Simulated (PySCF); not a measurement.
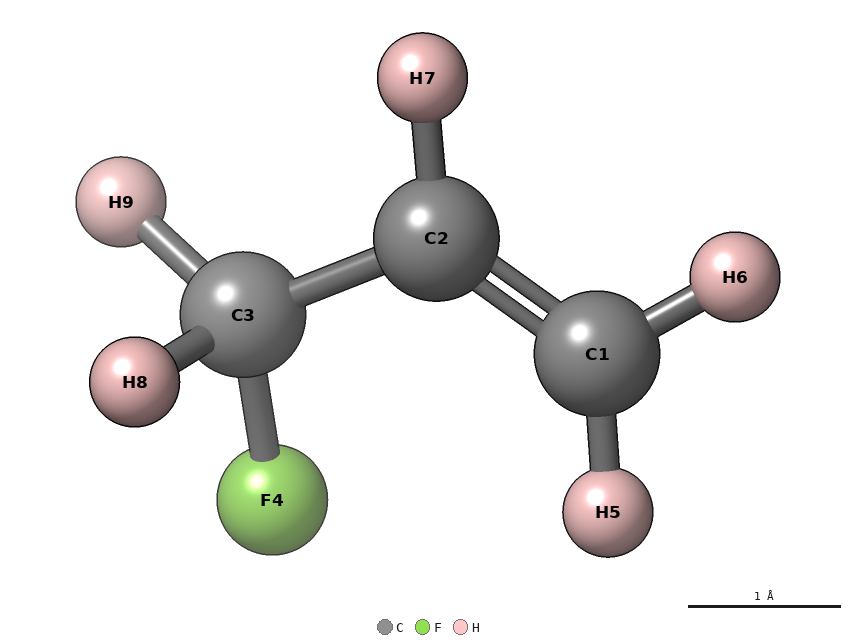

Orthographic view. Atoms fade into the background with distance from the viewer. Geometry: a frame of a GFN2-xTB molecular-dynamics simulation, not a minimum.

Write a Z-matrix (Å, degrees) in the order of the atom numbers, with these reference atoms: 2 to 1; 3 to 2, 1; 4 to 3, 2, 1; 5 to 1, 2, 3; 6 to 1, 5, 2; 7 to 2, 1, 6; 8 to 3, 4, 2; 9 to 3, 8, 4.

```
C  
C    1   1.302
C    2   1.467   1   119.9
F    3   1.432   2   110.9   1   -11.8
H    1   1.054   2   129.3   3   -15.9
H    1   1.043   5   115.5   2  -176.2
H    2   1.079   1   130.0   6    -7.5
H    3   1.104   4    94.4   2  -121.8
H    3   1.253   8    98.1   4   111.0
```

Timing: the PBE0/pcSseg-1 NMR shielding run behind this (9 atoms in its input) took 9.8 s (wall time) on one thread (processor not recorded).
